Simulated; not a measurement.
**CuRe12: geometry relaxation (part 3 of 3)**

The same run, continued: CuRe12 (defect cell, 13 atoms in the cell); DFT PBEsol, scalar-relativistic, plane waves, PAW, no spin polarisation; cutoff 420 eV, 2×2×2 k-mesh, Fermi–Dirac smearing of 0.15 eV. It belongs to a series of runs on one base structure; here: start relaxed.

Geometry of the input (Å; fractional positions):
```
5.5200  0.0000  0.0000
-4.1400  7.1707  0.0000
0.0000  0.0000  4.4574
Re 0.0000  0.0000  0.0000
Re 0.1667  0.2222  0.5000
Re -0.0000  0.3333  0.0000
Re 0.1667  0.5556  0.5000
Re 0.0000  0.6667  0.0000
Re 0.1667  0.8889  0.5000
Re 0.5000  0.0000  0.0000
Re 0.6667  0.2222  0.5000
Re 0.5000  0.3333  0.0000
Re 0.6667  0.5556  0.5000
Re 0.5000  0.6667  0.0000
Re 0.6667  0.8889  0.5000
Cu 0.3283  0.1021  0.7497
```

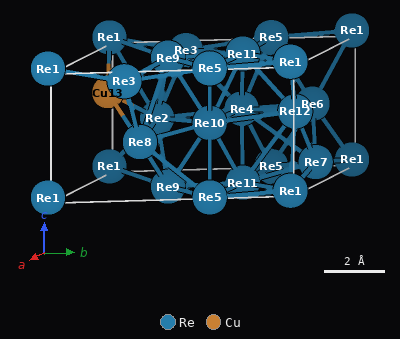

**Figure 1.** The geometry at step 12 of the log (ball-and-stick view of the cell of the calculation, seen slightly off an axis; atoms are numbered from 1 in the order of the input).

Trajectory as extended XYZ, continued:
```
13
Lattice="5.5200 0.0000 0.0000 -4.1400 7.1707 0.0000 0.0000 0.0000 4.4574" Properties=species:S:1:pos:R:3:forces:R:3 step=7 energy=-135428.52189
Re   -0.1340   -0.1487    0.1628   -0.0667  -0.0441   0.1529
Re   -0.1045    1.7059    2.0354   -0.2670   0.2517  -0.1566
Re   -1.3600    2.3249   -0.1283   -0.0101  -0.0987   0.0722
Re   -1.3454    4.0462    2.1943   -0.0232  -0.1097   0.0152
Re   -2.6915    4.7463   -0.0511   -0.0490   0.1062  -0.0796
Re   -2.8693    6.0865    2.0934    0.1541   0.1256   0.0518
Re    2.8819   -0.1565    0.2758   -0.0261  -0.0812   0.1630
Re    2.9175    1.7964    2.0081   -0.0173   0.1795  -0.0815
Re    1.4042    2.6419    0.1130   -0.2228  -0.0459  -0.0035
Re    1.2922    3.9897    2.2733    0.0008  -0.0586   0.0225
Re   -0.0406    4.7255    0.0424    0.1037   0.0355  -0.0607
Re   -0.0273    6.4449    2.3714   -0.0890   0.0033  -0.0479
Cu    1.4664    0.7727    3.3233    0.5127  -0.2635  -0.0476
13
Lattice="5.5200 0.0000 0.0000 -4.1400 7.1707 0.0000 0.0000 0.0000 4.4574" Properties=species:S:1:pos:R:3:forces:R:3 step=8 energy=-135428.56609
Re   -0.1263   -0.1300    0.1221   -0.0820  -0.0468   0.2941
Re   -0.0796    1.6772    2.0592   -0.4044   0.4403  -0.2803
Re   -1.3475    2.3215   -0.1324   -0.0784  -0.1896   0.0487
Re   -1.3487    4.0629    2.2004   -0.0930  -0.2416   0.0457
Re   -2.6899    4.7417   -0.0621   -0.2476   0.2145  -0.2495
Re   -2.9443    6.0728    2.0871    0.3352   0.3042   0.1645
Re    2.8713   -0.1693    0.3355   -0.1508  -0.0717   0.1649
Re    2.9336    1.8404    1.9922   -0.0002   0.4032  -0.1845
Re    1.3985    2.6331    0.1022   -0.3676  -0.0558   0.0457
Re    1.2685    3.9809    2.2759    0.0435  -0.1211   0.1668
Re   -0.0467    4.7242    0.0370    0.2343   0.0608  -0.1446
Re   -0.0538    6.4615    2.3898   -0.0566   0.0307   0.0571
Cu    1.5545    0.7588    3.3071    0.8678  -0.7271  -0.1283
13
Lattice="5.5200 0.0000 0.0000 -4.1400 7.1707 0.0000 0.0000 0.0000 4.4574" Properties=species:S:1:pos:R:3:forces:R:3 step=9 energy=-135428.65193
Re   -0.1093   -0.0942    0.0667   -0.0688  -0.1039   0.6885
Re   -0.0414    1.6409    2.1021   -0.5000   0.6057  -0.6288
Re   -1.3415    2.3159   -0.1455   -0.1321  -0.3359   0.0268
Re   -1.3550    4.0827    2.2073   -0.1904  -0.2286   0.0575
Re   -2.7039    4.7309   -0.0864   -0.4012   0.4300  -0.2409
Re   -3.0457    6.0511    2.0769    0.9300   0.7255   0.3080
Re    2.8573   -0.1893    0.4127   -0.2207  -0.1691   0.2206
Re    2.9569    1.9020    1.9631   -0.0225   0.8272  -0.4308
Re    1.3744    2.6144    0.0925   -0.3039  -0.2695   0.0267
Re    1.2350    3.9692    2.2894    0.0288  -0.1743   0.2545
Re   -0.0558    4.7251    0.0315    0.2913   0.0703  -0.2911
Re   -0.0702    6.4901    2.4239   -0.2930   0.0301   0.1982
Cu    1.6887    0.7368    3.2796    0.8824  -1.4077  -0.1888
13
Lattice="5.5200 0.0000 0.0000 -4.1400 7.1707 0.0000 0.0000 0.0000 4.4574" Properties=species:S:1:pos:R:3:forces:R:3 step=10 energy=-135428.87375
Re   -0.0707   -0.0515    0.0509    0.2064  -0.1983   0.9959
Re    0.0188    1.6295    2.1321   -0.4432   0.1133  -0.7826
Re   -1.3527    2.2666   -0.1875   -0.2303  -0.4039  -0.2830
Re   -1.3690    4.1101    2.2140    0.0714   0.2195  -0.1601
Re   -2.7547    4.7288   -0.1314   -0.0854   0.2644   0.5102
Re   -3.1391    6.0152    2.0802    1.2507   1.3908   0.3418
Re    2.8441   -0.2352    0.5370   -0.4502  -0.0859  -0.2968
Re    2.9665    2.0211    1.9106   -0.2488   0.6926  -0.2827
Re    1.3379    2.5745    0.0578   -0.0914  -0.5476  -0.0863
Re    1.1893    3.9662    2.3073   -0.1486  -0.1750  -0.3038
Re   -0.0715    4.7123   -0.0032    0.0344   0.2914   0.0636
Re   -0.0795    6.5604    2.5071   -0.1377  -0.1712   0.4438
Cu    1.8701    0.6777    3.2391    0.2727  -1.3903  -0.1601
13
Lattice="5.5200 0.0000 0.0000 -4.1400 7.1707 0.0000 0.0000 0.0000 4.4574" Properties=species:S:1:pos:R:3:forces:R:3 step=11 energy=-135429.14887
Re   -0.0193   -0.0501    0.1032    0.2106  -0.2991   0.6450
Re    0.0376    1.6358    2.0950   -0.0821  -0.2870  -0.5248
Re   -1.3877    2.1750   -0.2606   -0.1896  -0.0375  -0.4033
Re   -1.3704    4.1410    2.2223    0.3469   0.5189  -0.0490
Re   -2.7882    4.7021   -0.0965    0.1227   0.0615   0.6822
Re   -3.1474    6.0119    2.1313    0.9983   1.3958   0.3217
Re    2.8487   -0.2693    0.6160   -0.7537   0.0853  -0.5714
Re    2.9459    2.1338    1.8491   -0.5210  -0.3639   0.1317
Re    1.2835    2.5339   -0.0014   -0.1579  -0.3277  -0.2155
Re    1.1643    3.9877    2.2840   -0.4226  -0.3526  -0.4184
Re   -0.0765    4.7156   -0.0204   -0.0294   0.0808   0.2565
Re   -0.0698    6.6255    2.5886    0.5282  -0.3006   0.1958
Cu    1.9689    0.6330    3.2031   -0.0504  -0.1740  -0.0506
13
Lattice="5.5200 0.0000 0.0000 -4.1400 7.1707 0.0000 0.0000 0.0000 4.4574" Properties=species:S:1:pos:R:3:forces:R:3 step=12 energy=-135429.42979
Re    0.0152   -0.1043    0.1865   -0.0438  -0.2300  -0.3675
Re    0.0299    1.6408    2.0009    0.1756   0.0467   0.3065
Re   -1.4310    2.1002   -0.3603    0.0727  -0.0192   0.1748
Re   -1.3592    4.1611    2.2511    0.0670   0.2868   0.3650
Re   -2.8015    4.6566    0.0229    0.0022  -0.1643  -0.1013
Re   -3.0731    6.0518    2.2409    0.1729  -0.0604   0.2788
Re    2.8347   -0.2847    0.6341   -0.3955   0.0099  -0.4850
Re    2.9127    2.1869    1.7760   -0.3025  -0.3292  -0.1802
Re    1.2020    2.5160   -0.0722   -0.0621  -0.1611  -0.2997
Re    1.1555    4.0187    2.2386   -0.2188  -0.1204   0.1540
Re   -0.0752    4.7261   -0.0064   -0.0472  -0.2419  -0.0469
Re   -0.0275    6.6589    2.6159    0.4449  -0.1673  -0.1288
Cu    2.0071    0.6476    3.1858    0.1344   1.1506   0.3304
13
Lattice="5.5200 0.0000 0.0000 -4.1400 7.1707 0.0000 0.0000 0.0000 4.4574" Properties=species:S:1:pos:R:3:forces:R:3 step=13 energy=-135429.39724 accepted=F
Re    0.0342   -0.1909    0.1412   -0.2952   0.2542   0.5063
Re    0.0485    1.6407    1.9449   -0.3172  -0.1593  -0.0218
Re   -1.4008    1.9961   -0.4185   -0.0583   0.4020  -0.2001
Re   -1.3732    4.1664    2.4505   -0.7052  -0.2351  -0.7776
Re   -2.8185    4.5734    0.1525    0.1956   0.4388  -0.2003
Re   -2.9986    6.0726    2.3445    0.0037   0.0243  -0.4532
Re    2.7407   -0.2937    0.5556    0.3313   0.0898  -0.0520
Re    2.8952    2.2796    1.6287    0.5381  -0.5376   0.5968
Re    1.1332    2.4980   -0.1480   -0.1551   0.1248   0.3585
Re    1.1134    4.0739    2.3285    0.9760  -0.5690   0.0240
Re   -0.0863    4.7340    0.1256    0.1403   0.3256   0.1531
Re    0.0135    6.6515    2.5067   -0.4745  -0.2921   0.1217
Cu    2.0884    0.7742    3.1016   -0.1793   0.1338  -0.0552
13
Lattice="5.5200 0.0000 0.0000 -4.1400 7.1707 0.0000 0.0000 0.0000 4.4574" Properties=species:S:1:pos:R:3:forces:R:3 step=15 energy=-135429.56738 accepted=F
Re   -0.0049   -0.1732    0.1372   -0.0665  -0.0324   0.2901
Re    0.0410    1.6153    1.9729   -0.0742   0.1310  -0.1751
Re   -1.3938    2.0325   -0.4346   -0.0356   0.3164   0.3380
Re   -1.3773    4.1506    2.4138   -0.1498   0.0932  -0.3973
Re   -2.8008    4.6004    0.1333    0.0055   0.0646  -0.1848
Re   -2.9998    6.0940    2.3279   -0.1323  -0.1228  -0.1404
Re    2.7299   -0.3126    0.5373    0.3361   0.2156  -0.1507
Re    2.9358    2.2261    1.6318    0.1475  -0.3973   0.2796
Re    1.1318    2.5124   -0.0778   -0.0912   0.1833  -0.1817
Re    1.1644    4.0438    2.3266    0.2195  -0.3483  -0.0049
Re   -0.0737    4.7403    0.1102    0.0987   0.2312   0.1752
Re   -0.0218    6.6405    2.4989   -0.1900  -0.3203   0.1117
Cu    2.0587    0.8057    3.1362   -0.0678  -0.0142   0.0402
13
Lattice="5.5200 0.0000 0.0000 -4.1400 7.1707 0.0000 0.0000 0.0000 4.4574" Properties=species:S:1:pos:R:3:forces:R:3 step=16 energy=-135429.61967
Re   -0.0040   -0.1627    0.1451    0.0173   0.0382  -0.0158
Re    0.0191    1.6229    1.9850    0.0295   0.0145  -0.0174
Re   -1.4051    2.0656   -0.4011    0.0859   0.0427  -0.0294
Re   -1.3695    4.1484    2.3705   -0.0761   0.0143  -0.0546
Re   -2.7866    4.6117    0.0940   -0.0201  -0.0056   0.0811
Re   -3.0078    6.0861    2.2914    0.0309   0.1426   0.1019
Re    2.7678   -0.2959    0.5366   -0.0614  -0.0602  -0.0600
Re    2.9298    2.1958    1.6737   -0.0182  -0.0636   0.0163
Re    1.1415    2.5233   -0.0667   -0.0294  -0.0180  -0.0307
Re    1.1814    4.0276    2.3138   -0.0436  -0.1067  -0.0830
Re   -0.0635    4.7440    0.0910    0.0004  -0.0054   0.0707
Re   -0.0381    6.6214    2.5216    0.1018   0.0549  -0.0306
Cu    2.0246    0.7877    3.1588   -0.0170  -0.0478   0.0514
13
Lattice="5.5200 0.0000 0.0000 -4.1400 7.1707 0.0000 0.0000 0.0000 4.4574" Properties=species:S:1:pos:R:3:forces:R:3 step=17 energy=-135429.62359
Re   -0.0053   -0.1614    0.1485   -0.0145  -0.0322  -0.0168
Re    0.0266    1.6261    1.9806    0.0093  -0.0068   0.0319
Re   -1.3964    2.0707   -0.4073   -0.0183   0.0147   0.0480
Re   -1.3806    4.1497    2.3701    0.0290  -0.0149   0.0167
Re   -2.7933    4.6084    0.1063    0.0297   0.0118  -0.0744
Re   -3.0069    6.0938    2.3068   -0.0266  -0.0465  -0.0610
Re    2.7605   -0.3096    0.5334    0.0288  -0.0320  -0.0050
Re    2.9330    2.1864    1.6658    0.0012  -0.0195  -0.0431
Re    1.1387    2.5240   -0.0709    0.0078   0.0006  -0.0258
Re    1.1793    4.0225    2.3072   -0.0111   0.0454   0.0223
Re   -0.0645    4.7424    0.0928   -0.0216   0.0902   0.0050
Re   -0.0315    6.6303    2.5155   -0.0225  -0.0288   0.0444
Cu    2.0299    0.7925    3.1651    0.0089   0.0179   0.0578
13
Lattice="5.5200 0.0000 0.0000 -4.1400 7.1707 0.0000 0.0000 0.0000 4.4574" Properties=species:S:1:pos:R:3:forces:R:3 step=18 energy=-135429.62477
Re   -0.0049   -0.1613    0.1473   -0.0001  -0.0075   0.0026
Re    0.0275    1.6248    1.9835   -0.0074   0.0068   0.0096
Re   -1.3967    2.0725   -0.4042   -0.0068   0.0026   0.0140
Re   -1.3802    4.1471    2.3676    0.0044   0.0031  -0.0067
Re   -2.7912    4.6095    0.1000   -0.0146  -0.0063  -0.0057
Re   -3.0071    6.0935    2.3027   -0.0034  -0.0126  -0.0161
Re    2.7630   -0.3108    0.5351    0.0118  -0.0125  -0.0133
Re    2.9305    2.1835    1.6672    0.0027   0.0018  -0.0252
Re    1.1384    2.5262   -0.0709   -0.0026   0.0022   0.0001
Re    1.1780    4.0248    2.3057    0.0034  -0.0119   0.0134
Re   -0.0647    4.7460    0.0913    0.0159   0.0115  -0.0123
Re   -0.0322    6.6289    2.5186   -0.0070   0.0108   0.0022
Cu    2.0293    0.7911    3.1700    0.0038   0.0120   0.0374
```

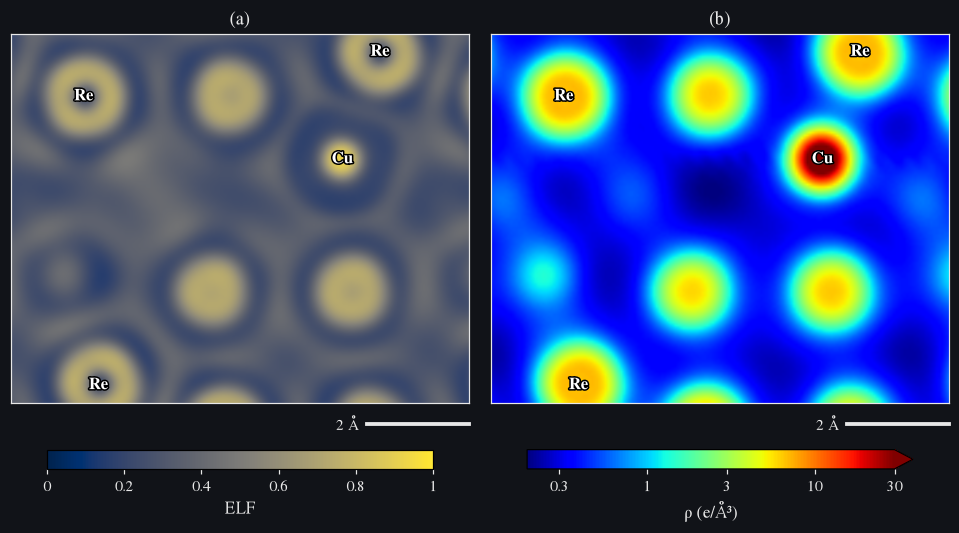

**Figure 2.** (a) ELF; (b) valence charge density (pseudo) on the (101) plane of the calculation cell. The section cuts through Re and Cu sites. Cu–Re (2.24 Å): ρ is about 0.71 e/Å³ halfway; the ELF is about 0.30 at the midpoint; no localised pair between them. Away from the nuclei the density in this plane falls to 0.19 e/Å³ at its lowest. The strong features right at Re and Cu lie inside the PAW spheres (semicore, d or f shells) and say nothing about bonding. The plotted fields are those of the smooth pseudo-waves, so they aren't physical inside the PAW spheres.

Timing: the PBEsol relaxation behind this (13 atoms in its input) needed 69 s of wall time on 2 threads of Intel Xeon Platinum 8488C (Sapphire Rapids), with a peak memory of 0.68 GiB. Launch command: `dft run input.yaml --threads 2 --pin off --max-ram 5120MiB --backend cpu --events-out ev --progress --plain --runs-dir out`. The host was shared, so the time is rough. The program was a development build.
